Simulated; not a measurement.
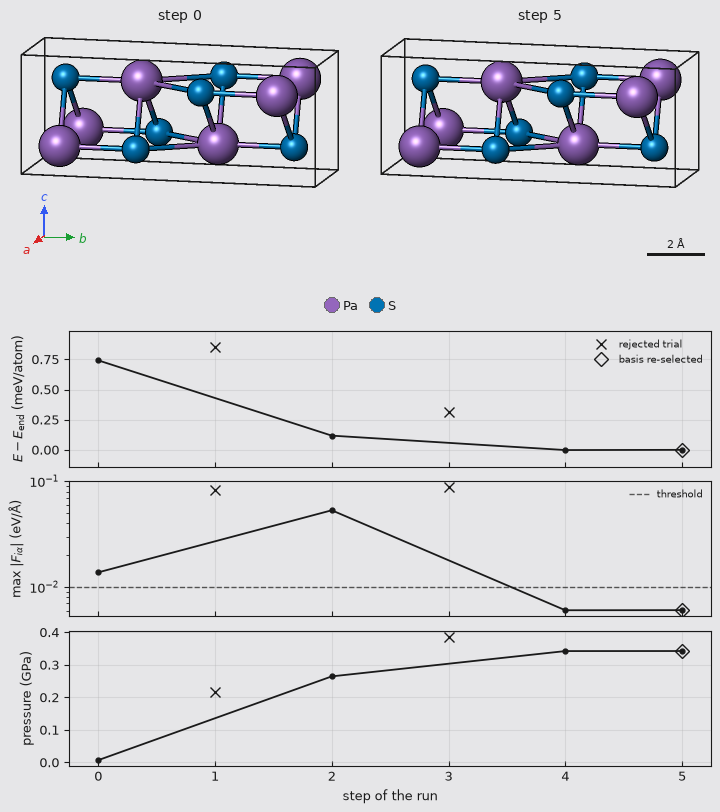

First and last geometry of a relaxation of solid PaS (built on the CrB type), with the history of the run. The picture is a ball-and-stick view of the conventional cell (2 times the calculation's cell), seen slightly off an axis. Lengths and directions refer to the drawn axes.

Computed with an electronic-structure code, DFT PBEsol, scalar-relativistic, plane waves, PAW. Set-up: plane-wave cutoff 420 eV; k-point mesh 10 × 10 × 8; occupations gaussian; smearing width 0.05 eV; collinear spin; cell relaxed at fixed volume; force threshold 0.01 eV/Å; at most 40 steps.

What do the curves and the structures tell?

It converged. The atoms keep their places relative to the cell (all moves are under 0.005 Å). The drawn cell changes at constant volume: a 3.432 → 3.461 Å (+0.8 %), b 10.619 → 10.634 Å (+0.1 %), c 4.257 → 4.216 Å (−1.0 %). Near-neighbour distances that change, for instance: Pa–Pa 3.432 → 3.461 Å, Pa–S 3.081 → 3.097 Å, Pa–S 2.742 → 2.735 Å, Pa–Pa 3.487 → 3.482 Å. The space group stays Cmcm (No. 63). After 2 accepted moves (5 points after the start) the energy has fallen by 0.7 meV per atom. Largest force component: 0.014 eV/Å at the start, 0.006 eV/Å at the end. The pressure goes from 0.01 to 0.34 GPa. The line search rejected the trial steps at points 1, 3 of the run, counted from 0. The SCF was repeated once at an unchanged geometry on a basis and grid sized afresh for the cell, which shifted the energy by less than 0.05 meV per atom at most. The program noted that the starting moments weren't kept. The run took roughly 5 core-minutes on a shared host.
